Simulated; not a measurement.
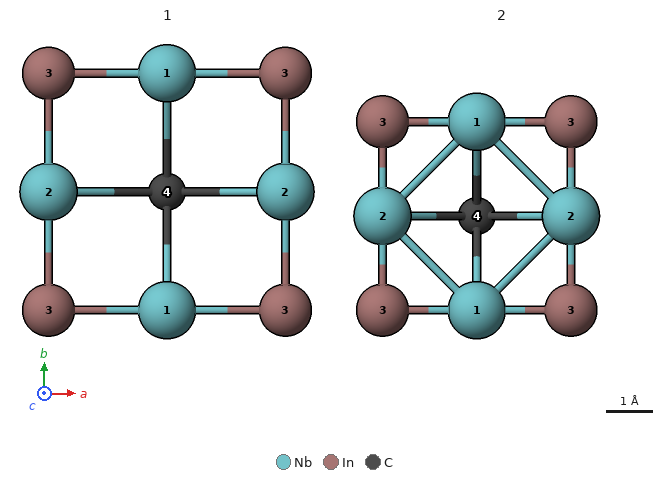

Two geometries of solid Nb$_{2}$InC (built on the CaFeO2 type) (coarse preliminary run), drawn at one scale. One is the start of a relaxation, the other its converged end. Style: ball-and-stick. Shown: the cell of the calculation, along the c axis.

These are results of an electronic-structure code, DFT PBE, scalar-relativistic, plane waves, PAW, not measurements. Settings: plane-wave cutoff 420 eV; k-point mesh 4 × 4 × 6; occupations gaussian; smearing width 0.1 eV; no spin polarisation; cell and atoms relaxed; force threshold 0.04 eV/Å; at most 70 steps.

> Which geometry has the lower energy?

Structure 1 is the relaxed one. Case: CaFeO2 type (P4/mmm, No. 123). The energy falls by 3330 meV per atom in 11 accepted moves (13 points after the start). All forces vanish by symmetry, so only the cell relaxes. Pressure: 95.69 GPa at the start and −0.09 GPa at the end. At 2 points the geometry stayed and the basis and grid were re-selected for the new cell (energy shift of 58.0 meV per atom at most each time). No atom moves by more than 0.005 Å relative to the cell. The volume changes by +17.5 %, with a = b 4.153 → 5.222 Å (+25.7 %), c 3.580 → 2.662 Å (−25.7 %). Near-neighbour distances that change, for instance: Nb1–Nb1 3.580 → 2.662 Å, In3–In3 3.580 → 2.662 Å, Nb1–Nb2 2.937 → 3.693 Å, Nb1–In3 2.076 → 2.611 Å. Among the angles between lasting bonds that change: C4–Nb1–C4 98.5° → 126.0°. The space group stays P4/mmm (No. 123).

Limits of the set-up: the k-point mesh is coarse for a cell with partly filled bands.

The PBE cell relaxation behind this (4 atoms in its input) took 70 s of wall time on one thread of Arm Neoverse N1, with a peak memory of 0.36 GiB. Command: `dft run input.yaml --threads 1 --pin off --max-ram 2560MiB --backend cpu --events-out ev --progress --plain --runs-dir out`. The host was shared, and the program was a development build.
